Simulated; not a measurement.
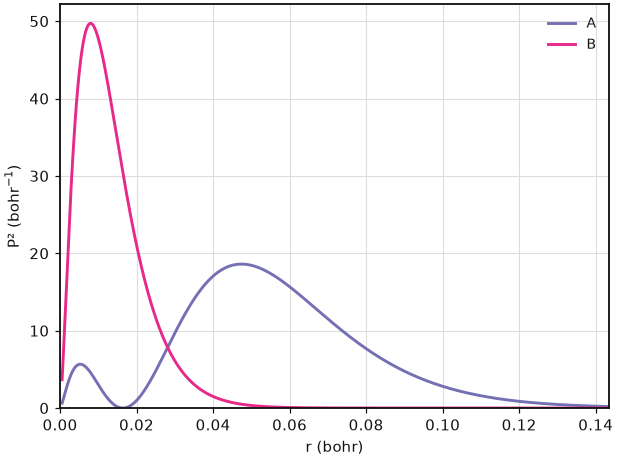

System: the Np⁷⁶⁺ ion, configuration [Ne] 3s2 3p5 (3p1/2: 2, 3p3/2: 3). All numbers are computed, not measured: Dirac Kohn-Sham, PBEsol, spin-unpolarised, spherical densities, finite nucleus (the in-house radial solver).

The plot shows the radial probability densities P² (large components) of 2s and 1s.

Which curve belongs to which orbital?

A is 2s; B is 1s. 1s: outer maximum at 0.00797 bohr, ⟨r⟩ = 0.0134 bohr, 0 nodes, eigenvalue −125.5 keV; 2s: outer maximum at 0.0476 bohr, ⟨r⟩ = 0.0552 bohr, 1 node, eigenvalue −28.89 keV.

Cost: the run behind this needed 0.07 s (wall time) on one thread (processor not recorded).
